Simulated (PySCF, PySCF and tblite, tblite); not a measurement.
# C₄H₆NOS−: a path driven as rotation about a bond, and NMR exchange

Aim: the barrier and rate of rotation about a bond in C₄H₆NOS− (`CC(=O)N/C=C/[S-]`), and what it does to NMR lines.

Computed with tblite 0.8.0 (tight binding) and PySCF 2.14.0 (DFT, with response routines of our own); each step states its level. Atoms count from 0 throughout.

### Step 1. The starting structure

13 atoms, charge -1, multiplicity 1; geometry from: force field or distance geometry start.

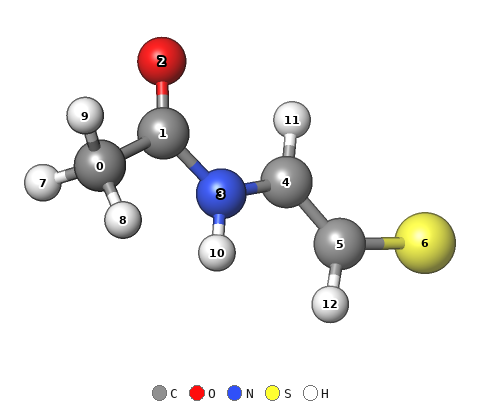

The starting geometry (carbon grey, oxygen red, nitrogen blue, sulfur yellow, hydrogen white), atoms numbered.

### Step 2. GFN2-xTB relaxation, start minimum

What the job is given:

```
{"job": {"xc": "GFN2-xTB", "basis": "xTB", "kind": "relax"}, "charge": -1, "multiplicity": 1}
C     -2.255700     0.182300     0.111500
C     -0.910800     0.766100    -0.204600
O     -0.781300     1.893300    -0.644900
N      0.120600    -0.113600     0.054500
C      1.449800     0.149800    -0.130200
C      2.395500    -0.758000     0.131200
S      4.112300    -0.640300    -0.038500
H     -2.706200    -0.184300    -0.807500
H     -2.196600    -0.633300     0.839900
H     -2.902800     0.967100     0.542100
H     -0.094400    -1.043800     0.419700
H      1.701200     1.132300    -0.524200
H      2.063800    -1.717200     0.529500
```

Run with:

```sh
> OMP_NUM_THREADS=1 python ens_run.py task.json out
```

This one command runs the whole study; its stages follow in the order run.

What it wrote:

```text
step      E/eV     max force
  0    -600.55793    2.007
  1    -600.62654    1.376
  2    -600.64915    0.453
  3    -600.65593    0.237
  4    -600.66165    0.161
  5    -600.66397    0.124
  6    -600.66471    0.090
  7    -600.66544    0.079
  8    -600.66600    0.065
  9    -600.66637    0.057
 10    -600.66669    0.048
 11    -600.66699    0.049
 12    -600.66723    0.041
 13    -600.66739    0.035
 14    -600.66748    0.025
 15    -600.66755    0.022
 16    -600.66760    0.018
 17    -600.66765    0.021
 18    -600.66771    0.025
 19    -600.66777    0.026
 20    -600.66783    0.030
 21    -600.66790    0.030
 22    -600.66799    0.032
 23    -600.66812    0.046
 24    -600.66830    0.050
 25    -600.66850    0.043
 26    -600.66869    0.040
 27    -600.66888    0.036
 28    -600.66910    0.042
 29    -600.66935    0.050
 30    -600.66957    0.041
 31    -600.66975    0.032
 32    -600.66989    0.029
 33    -600.67000    0.026
 34    -600.67009    0.025
 35    -600.67020    0.030
 36    -600.67033    0.036
 37    -600.67050    0.041
 38    -600.67070    0.040
 39    -600.67092    0.037
 40    -600.67120    0.046
 41    -600.67158    0.056
 42    -600.67204    0.055
 43    -600.67239    0.049
 44    -600.67182    0.123
 45    -600.67267    0.039
 46    -600.67279    0.037
 47    -600.67366    0.059
 48    -600.67397    0.062
 49    -600.67465    0.067
 50    -600.67519    0.068
 51    -600.67606    0.079
 52    -600.67669    0.076
 53    -600.67666    0.143
 54    -600.67747    0.051
 55    -600.67765    0.035
 56    -600.67824    0.048
 57    -600.67844    0.059
 58    -600.67882    0.055
 59    -600.67905    0.033
 60    -600.67925    0.028
 61    -600.67938    0.030
 62    -600.67950    0.032
 63    -600.67963    0.035
 64    -600.67978    0.030
 65    -600.68005    0.036
 66    -600.68021    0.037
 67    -600.68043    0.026
 68    -600.68055    0.029
 69    -600.68062    0.024
 70    -600.68066    0.025
 71    -600.68072    0.026
 72    -600.68082    0.034
 73    -600.68096    0.027
 74    -600.68103    0.025
 75    -600.68110    0.023
 76    -600.68117    0.027
 77    -600.68127    0.026
 78    -600.68137    0.019
 79    -600.68144    0.019
 80    -600.68149    0.019
 81    -600.68154    0.018
 82    -600.68159    0.021
 83    -600.68164    0.012
 84    -600.68166    0.013
 85    -600.68168    0.010
 86    -600.68169    0.008
 87    -600.68170    0.006
 88    -600.68171    0.004
 89    -600.68171    0.005
 90    -600.68172    0.006
 91    -600.68172    0.009
 92    -600.68173    0.010
 93    -600.68174    0.009
 94    -600.68176    0.007
 95    -600.68176    0.006
 96    -600.68177    0.004
 97    -600.68177    0.004
 98    -600.68177    0.002
```

The energy fell by 0.124 eV, and the atoms moved 0.29 Å (root mean square).

### Step 3. Relaxed scan, rotation

What the job is given:

```
{"job": {"xc": "GFN2-xTB", "basis": "xTB", "coordinate": [["t", [0, 1, 3, 4], 0.25], ["t", [0, 1, 3, 10], 0.25], ["t", [2, 1, 3, 4], 0.25], ["t", [2, 1, 3, 10], 0.25]], "kind": "drive"}, "charge": -1, "multiplicity": 1}
C     -2.265847     0.166936     0.127637
C     -0.895322     0.806559    -0.110081
O     -0.772964     1.994010    -0.396887
N      0.115367    -0.066319     0.030891
C      1.490980     0.176894    -0.115522
C      2.391160    -0.809133     0.057491
S      4.075094    -0.673554    -0.084752
H     -2.436019    -0.642000    -0.582275
H     -2.326509    -0.235449     1.138424
H     -3.036978     0.921439    -0.001608
H     -0.112814    -1.022525     0.270211
H      1.752675     1.188295    -0.370861
H      2.016790    -1.804668     0.315996
```

What it wrote:

```text
point  coordinate     E/eV
  0    104.100     -600.63618
  1    118.300     -600.50343
  2    132.800     -600.29414
  3    147.900     -600.04659
  4    163.800     -599.84703
  5    180.000     -599.77987
  6    196.000     -599.85569
  7    212.700     -600.13584
  8    227.300     -600.42207
  9    241.500     -600.63710
 10    255.700     -600.76105
 11    269.900     -600.79479
```

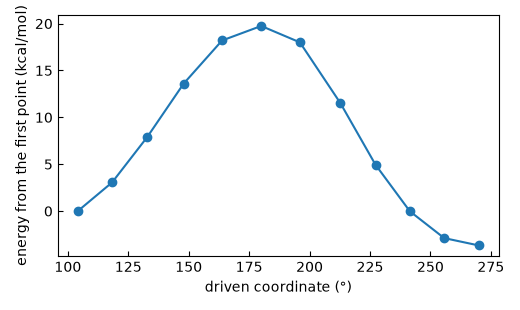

Energy along the scan.

### Step 4. Nudged elastic band, leg 1

Changed since step 3:

```diff
@@ -1,2 +1,2 @@
-{"job": {"xc": "GFN2-xTB", "basis": "xTB", "coordinate": [["t", [0, 1, 3, 4], 0.25], ["t", [0, 1, 3, 10], 0.25], ["t", [2, 1, 3, 4], 0.25], ["t", [2, 1, 3, 10], 0.25]], "kind": "drive"}, "charge": -1, "multiplicity": 1}
+{"job": {"xc": "GFN2-xTB", "basis": "xTB", "kind": "neb"}, "charge": -1, "multiplicity": 1}
 C     -2.265847     0.166936     0.127637
```

What it wrote:

```text
image   E - E0 / eV
  0       0.0000
  1       0.2483
  2       0.9031
  3       0.6564
  4       0.0645
  5      -0.0839
  6      -0.1920
```

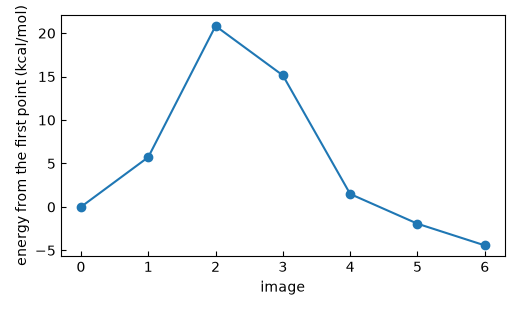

Energy along the band.

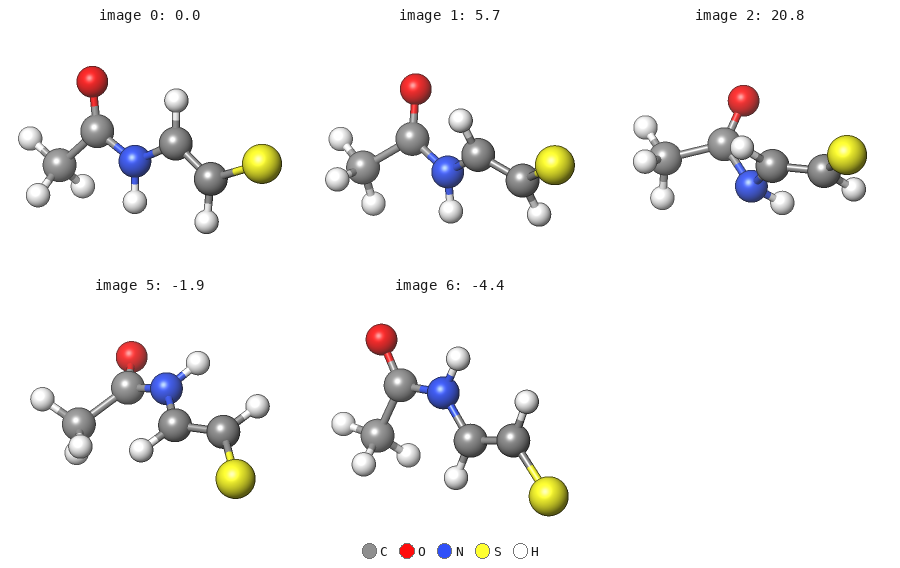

Images along the band, with energies in kcal/mol.

### Step 5. Saddle search, leg 1

What the job is given:

```
{"job": {"xc": "GFN2-xTB", "basis": "xTB", "kind": "saddle"}, "charge": -1, "multiplicity": 1}
C     -2.164544     0.495649     0.320706
C     -0.914800     0.375469    -0.532775
O     -0.673440     1.138003    -1.448322
N     -0.062540    -0.655365    -0.050291
C      1.220980    -0.121458     0.316361
C      2.396795    -0.585062    -0.129929
S      3.916548    -0.099487     0.466351
H     -2.660359    -0.470729     0.385147
H     -1.865142     0.786730     1.325883
H     -2.838985     1.242687    -0.090732
H      0.073181    -1.397334    -0.730796
H      1.165191     0.672033     1.045944
H      2.407115    -1.381137    -0.877547
```

What it wrote:

```text
step      E/eV     max force
  0    -599.77867   0.0260
  1    -599.77991   0.0367
  2    -599.77994   0.0022
lowest wavenumbers (cm-1): -182.5 70.0 114.3 138.3 209.0 281.5
```

Point group C1; 1 imaginary mode, 182i cm⁻¹, carried by C0, N3, H10, O2. Steps downhill from it reached both ends.

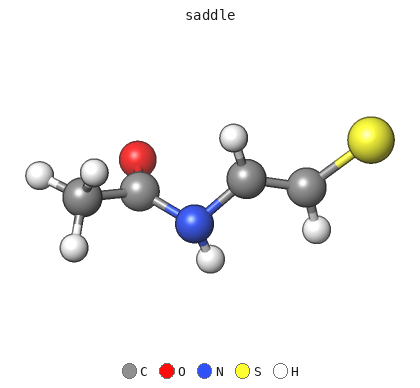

The saddle point.

### Step 6. Saddle search, other pyramid

What the job is given:

```
{"job": {"xc": "GFN2-xTB", "basis": "xTB", "kind": "saddle"}, "charge": -1, "multiplicity": 1}
C     -2.158637     0.494185     0.326648
C     -0.913949     0.379599    -0.533806
O     -0.678623     1.142466    -1.450257
N     -0.063541    -0.658554    -0.063747
C     -0.747855    -1.924011    -0.118498
C     -0.840822    -2.771442     0.915689
S     -1.476949    -4.348578     0.832380
H     -2.643810    -0.477485     0.392773
H     -1.858531     0.787398     1.330882
H     -2.841344     1.234539    -0.083150
H      0.235638    -0.503800     0.895390
H     -1.151085    -2.160147    -1.091162
H     -0.417954    -2.475021     1.878273
```

What it wrote:

```text
step      E/eV     max force
  0    -599.75885   0.7042
  1    -599.82149   0.2950
  2    -599.83520   0.2309
  3    -599.83861   0.0873
  4    -599.83832   0.0497
  5    -599.83828   0.0491
  6    -599.83844   0.0474
  7    -599.83748   0.1988
  8    -599.83872   0.0305
  9    -599.83887   0.0811
 10    -599.83891   0.0068
 11    -599.83912   0.0136
 12    -599.83933   0.0312
 13    -599.83957   0.0340
 14    -599.83983   0.0345
 15    -599.84009   0.0341
 16    -599.84047   0.0333
 17    -599.84065   0.0976
 18    -599.84072   0.0143
 19    -599.84099   0.0311
 20    -599.84127   0.0383
 21    -599.84162   0.0225
 22    -599.84193   0.0602
 23    -599.84181   0.0094
 24    -599.84205   0.0188
 25    -599.84229   0.0237
 26    -599.84257   0.0142
 27    -599.84290   0.0365
 28    -599.84272   0.0058
 29    -599.84293   0.0122
 30    -599.84315   0.0148
 31    -599.84338   0.0093
 32    -599.84369   0.0230
 33    -599.84402   0.0287
 34    -599.84437   0.0292
 35    -599.84474   0.0298
 36    -599.84515   0.0170
 37    -599.84563   0.0449
 38    -599.84537   0.0087
 39    -599.84568   0.0157
 40    -599.84598   0.0184
 41    -599.84631   0.0114
 42    -599.84672   0.0271
 43    -599.84714   0.0334
 44    -599.84757   0.0347
 45    -599.84798   0.0347
 46    -599.84841   0.0213
 47    -599.84883   0.0522
 48    -599.84864   0.0097
 49    -599.84891   0.0170
 50    -599.84916   0.0205
 51    -599.84939   0.0135
 52    -599.84962   0.0311
 53    -599.84951   0.0057
 54    -599.84965   0.0106
 55    -599.84977   0.0130
 56    -599.84987   0.0079
 57    -599.84995   0.0194
 58    -599.84999   0.0110
 59    -599.85000   0.0032
lowest wavenumbers (cm-1): -109.2 73.5 97.6 165.4 235.6 283.8
```

Point group C1; 1 imaginary mode, 109i cm⁻¹, carried by O2, N3, C0. Steps downhill from it reached both ends.

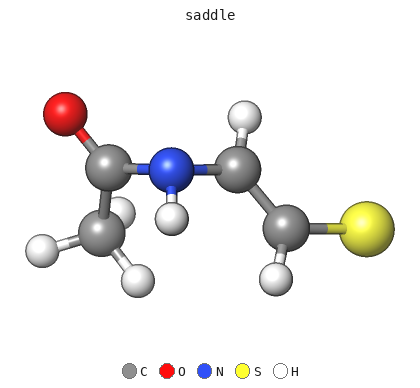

The saddle point.

### Step 7. DFT refinement, start: B3LYP-D3(BJ)/def2-SVP

What the job is given:

```
{"job": {"xc": "B3LYP", "basis": "def2-SVP", "kind": "refine"}, "charge": -1, "multiplicity": 1}
C     -2.265847     0.166936     0.127637
C     -0.895322     0.806559    -0.110081
O     -0.772964     1.994010    -0.396887
N      0.115367    -0.066319     0.030891
C      1.490980     0.176894    -0.115522
C      2.391160    -0.809133     0.057491
S      4.075094    -0.673554    -0.084752
H     -2.436019    -0.642000    -0.582275
H     -2.326509    -0.235449     1.138424
H     -3.036978     0.921439    -0.001608
H     -0.112814    -1.022525     0.270211
H      1.752675     1.188295    -0.370861
H      2.016790    -1.804668     0.315996
```

What it wrote:

```text
step      E/eV     max force
  0    -18610.82123   0.9876
  1    -18610.89732   0.2431
  2    -18610.89876   0.0202
  3    -18610.89882   0.0054
```

It took 67 s on 1 thread of Arm Neoverse N1, shared host; peak memory 0.62 GiB.

Gain 0.078 eV; displacement 0.04 Å root mean square.

DFT refinement, saddle of leg 1: B3LYP-D3(BJ)/def2-SVP:

What the job is given:

```
{"job": {"xc": "B3LYP", "basis": "def2-SVP", "kind": "refine"}, "charge": -1, "multiplicity": 1}
C     -2.158637     0.494185     0.326648
C     -0.913949     0.379599    -0.533806
O     -0.678623     1.142466    -1.450257
N     -0.063541    -0.658554    -0.063747
C      1.214701    -0.118146     0.319295
C      2.390142    -0.592165    -0.116560
S      3.915561    -0.100650     0.458301
H     -2.643810    -0.477485     0.392773
H     -1.858531     0.787398     1.330882
H     -2.841344     1.234539    -0.083150
H      0.095409    -1.372576    -0.769656
H      1.151091     0.687895     1.033915
H      2.391532    -1.406506    -0.844638
```

What it wrote:

```text
step      E/eV     max force
  0    -18609.71223   1.0527
  1    -18609.81246   0.4328
  2    -18609.83860   0.1883
  3    -18609.84332   0.2271
  4    -18609.84635   0.1867
  5    -18609.84607   0.3088
  6    -18609.84807   0.0301
  7    -18609.84791   0.1402
  8    -18609.84848   0.0864
  9    -18609.84830   0.0133
```

It took 2.9 min on 1 thread of Arm Neoverse N1, shared host; peak memory 0.62 GiB.

Relaxing gained 0.136 eV and moved the atoms by 0.19 Å on average (rms).

DFT refinement: B3LYP-D3(BJ)/def2-SVP:

What the job is given:

```
{"job": {"xc": "B3LYP", "basis": "def2-SVP", "kind": "refine"}, "charge": -1, "multiplicity": 1}
C     -2.104996     0.453250     0.481797
C     -0.843447     0.366217    -0.370791
O     -0.671403     1.107298    -1.318321
N      0.078097    -0.672168    -0.064330
C     -0.677688    -1.884301    -0.248965
C     -1.000797    -2.723934     0.750251
S     -1.838483    -4.190710     0.579762
H     -2.015210    -0.144812     1.385197
H     -2.289395     1.497512     0.733441
H     -2.956308     0.087498    -0.090264
H      0.394737    -0.626800     0.901889
H     -0.974630    -2.063643    -1.269986
H     -0.657941    -2.486257     1.761735
```

What it wrote:

```text
step      E/eV     max force
  0    -18609.89403   0.9531
  1    -18609.97182   0.5156
  2    -18610.00464   0.2035
  3    -18610.00612   0.3234
  4    -18610.00531   0.2653
  5    -18610.00844   0.2223
  6    -18610.00930   0.1873
  7    -18610.01039   0.0745
  8    -18610.01008   0.1989
  9    -18610.01123   0.0806
 10    -18610.01205   0.0767
 11    -18610.01270   0.1137
 12    -18610.01354   0.1568
 13    -18610.01448   0.1817
 14    -18610.01458   0.2621
 15    -18610.01415   0.3421
 16    -18610.01498   0.3834
 17    -18610.01721   0.1594
 18    -18610.01710   0.3138
 19    -18610.01773   0.0722
 20    -18610.01816   0.1323
 21    -18610.01777   0.0642
 22    -18610.01756   0.0470
 23    -18610.01705   0.1614
 24    -18610.01728   0.0581
```

It took 7.5 min on 1 thread of Arm Neoverse N1, shared host; peak memory 0.62 GiB.

Diagnosis: The run ended before it met its thresholds. Numbers from the part that failed are no properties of the molecule.

### Step 8. Shieldings, start: PBE0/pcSseg-1 in chloroform

What the job is given:

```
{"job": {"kind": "nmr", "xc": "PBE0", "basis": "pcSseg-1", "solvent": "chloroform", "pop": false}, "charge": -1, "multiplicity": 1}
C     -2.265847     0.166936     0.127637
C     -0.895322     0.806559    -0.110081
O     -0.772964     1.994010    -0.396887
N      0.115367    -0.066319     0.030891
C      1.490980     0.176894    -0.115522
C      2.391160    -0.809133     0.057491
S      4.075094    -0.673554    -0.084752
H     -2.436019    -0.642000    -0.582275
H     -2.326509    -0.235449     1.138424
H     -3.036978     0.921439    -0.001608
H     -0.112814    -1.022525     0.270211
H      1.752675     1.188295    -0.370861
H      2.016790    -1.804668     0.315996
```

What it wrote:

```text
coarse grid: 11840 points
cycle   1  E = -683.5848142550  dE =  9.669e-01  |g| = 8.864e-01  |ddm| = 3.396e+00
cycle   2  E = -683.2274878081  dE =  3.573e-01  |g| = 1.636e+00  |ddm| = 2.422e+00
cycle   3  E = -683.7480583633  dE = -5.206e-01  |g| = 2.223e-01  |ddm| = 1.655e+00
cycle   4  E = -683.7590117787  dE = -1.095e-02  |g| = 6.066e-02  |ddm| = 2.578e-01
cycle   5  E = -683.7596034816  dE = -5.917e-04  |g| = 2.479e-02  |ddm| = 5.898e-02
cycle   6  E = -683.7597385050  dE = -1.350e-04  |g| = 4.693e-03  |ddm| = 2.364e-02
cycle   7  E = -683.7597426333  dE = -4.128e-06  |g| = 1.641e-03  |ddm| = 4.717e-03
final grid: 111016 points
cycle   8  E = -683.8117836394  dE = -1.869e-05  |g| = 1.210e-02  |ddm| = 2.983e-02
cycle   9  E = -683.8117182589  dE =  6.538e-05  |g| = 2.178e-02  |ddm| = 2.668e-02
cycle  10  E = -683.8118134583  dE = -9.520e-05  |g| = 2.130e-03  |ddm| = 1.800e-02
cycle  11  E = -683.8118144088  dE = -9.504e-07  |g| = 1.890e-04  |ddm| = 1.871e-03
cycle  12  E = -683.8118144162  dE = -7.426e-09  |g| = 1.189e-04  |ddm| = 4.606e-04
cycle  13  E = -683.8118144197  dE = -3.565e-09  |g| = 2.266e-05  |ddm| = 1.444e-04
cycle  14  E = -683.8118144199  dE = -1.176e-10  |g| = 6.893e-06  |ddm| = 2.533e-05
converged SCF energy = -683.8118144199

GIAO shielding tensors (ppm)
atom      isotropic    diamagn.    paramagn.     s11        s22        s33       span
  0 C      160.796     250.226     -89.430    128.974    158.478    194.936     65.962
  1 C       24.949     245.285    -220.336    -58.936     38.331     95.452    154.389
  2 O      -38.601     403.873    -442.474   -313.205   -127.617    325.020    638.224
  3 N      103.036     330.304    -227.269    -15.151    139.336    184.922    200.072
  4 C       67.688     249.358    -181.670    -37.096    109.337    130.824    167.920
  5 C       48.411     253.608    -205.197    -45.831     47.913    143.151    188.982
  6 S      600.638    1056.068    -455.430    416.302    684.488    701.124    284.822
  7 H       29.652      29.721      -0.070     25.937     29.094     33.924      7.987
  8 H       29.651      29.666      -0.015     25.940     29.089     33.924      7.984
  9 H       30.338      28.343       1.995     26.531     28.778     35.704      9.173
 10 H       25.325      37.019     -11.694     20.271     25.244     30.460     10.189
 11 H       25.173      32.120      -6.947     22.553     23.352     29.616      7.063
 12 H       24.735      31.745      -7.010     20.344     22.995     30.866     10.522
```

It took 26 s on 1 thread of Arm Neoverse N1, shared host; peak memory 0.85 GiB.

In short: HOMO -3.55 eV, LUMO 1.19 eV.

### Step 9. Shieldings: PBE0/pcSseg-1 in chloroform

What the job is given:

```
{"job": {"kind": "nmr", "xc": "PBE0", "basis": "pcSseg-1", "solvent": "chloroform", "pop": false}, "charge": -1, "multiplicity": 1}
C     -2.104996     0.453250     0.481797
C     -0.843447     0.366217    -0.370791
O     -0.671403     1.107298    -1.318321
N      0.078097    -0.672168    -0.064330
C     -0.677688    -1.884301    -0.248965
C     -1.000797    -2.723934     0.750251
S     -1.838483    -4.190710     0.579762
H     -2.015210    -0.144812     1.385197
H     -2.289395     1.497512     0.733441
H     -2.956308     0.087498    -0.090264
H      0.394737    -0.626800     0.901889
H     -0.974630    -2.063643    -1.269986
H     -0.657941    -2.486257     1.761735
```

What it wrote:

```text
coarse grid: 11840 points
cycle   1  E = -683.5483083073  dE =  9.086e-01  |g| = 8.790e-01  |ddm| = 3.384e+00
cycle   2  E = -683.2194516947  dE =  3.289e-01  |g| = 1.606e+00  |ddm| = 2.085e+00
cycle   3  E = -683.7109192562  dE = -4.915e-01  |g| = 2.120e-01  |ddm| = 1.349e+00
cycle   4  E = -683.7211559331  dE = -1.024e-02  |g| = 5.219e-02  |ddm| = 2.477e-01
cycle   5  E = -683.7216266987  dE = -4.708e-04  |g| = 1.557e-02  |ddm| = 4.949e-02
cycle   6  E = -683.7216767099  dE = -5.001e-05  |g| = 5.338e-03  |ddm| = 1.899e-02
cycle   7  E = -683.7216822080  dE = -5.498e-06  |g| = 1.812e-03  |ddm| = 6.031e-03
final grid: 111016 points
cycle   8  E = -683.7743135271  dE = -1.368e-05  |g| = 1.360e-02  |ddm| = 3.046e-02
cycle   9  E = -683.7742298173  dE =  8.371e-05  |g| = 2.487e-02  |ddm| = 2.800e-02
cycle  10  E = -683.7743495772  dE = -1.198e-04  |g| = 2.139e-03  |ddm| = 1.865e-02
cycle  11  E = -683.7743505018  dE = -9.246e-07  |g| = 3.082e-04  |ddm| = 1.661e-03
cycle  12  E = -683.7743505219  dE = -2.006e-08  |g| = 1.499e-04  |ddm| = 4.886e-04
cycle  13  E = -683.7743505274  dE = -5.525e-09  |g| = 3.154e-05  |ddm| = 1.561e-04
cycle  14  E = -683.7743505276  dE = -2.103e-10  |g| = 1.327e-05  |ddm| = 5.185e-05
converged SCF energy = -683.7743505276

GIAO shielding tensors (ppm)
atom      isotropic    diamagn.    paramagn.     s11        s22        s33       span
  0 C      157.021     252.291     -95.270    139.361    148.828    182.873     43.512
  1 C      -10.043     245.861    -255.904   -102.775     -7.340     79.985    182.760
  2 O     -237.910     402.984    -640.894   -662.430   -354.682    303.382    965.812
  3 N      136.180     325.581    -189.401     82.638    143.617    182.284     99.646
  4 C       64.765     251.979    -187.215    -34.749    102.158    126.885    161.634
  5 C       33.612     252.615    -219.004    -69.567     35.467    134.936    204.503
  6 S      561.194    1055.308    -494.114    371.621    610.578    701.381    329.760
  7 H       29.298      31.251      -1.953     25.317     30.615     31.961      6.644
  8 H       29.786      29.200       0.586     26.462     28.063     34.833      8.370
  9 H       29.067      28.108       0.959     25.798     27.993     33.409      7.611
 10 H       27.903      35.580      -7.677     24.183     27.148     32.378      8.195
 11 H       26.644      31.562      -4.917     22.948     27.654     29.331      6.383
 12 H       24.374      31.190      -6.816     21.428     22.706     28.988      7.561
```

It took 28 s on 1 thread of Arm Neoverse N1, shared host; peak memory 0.85 GiB.

This run: HOMO -3.69 eV, LUMO 0.16 eV.

[end of part 1 of 2]
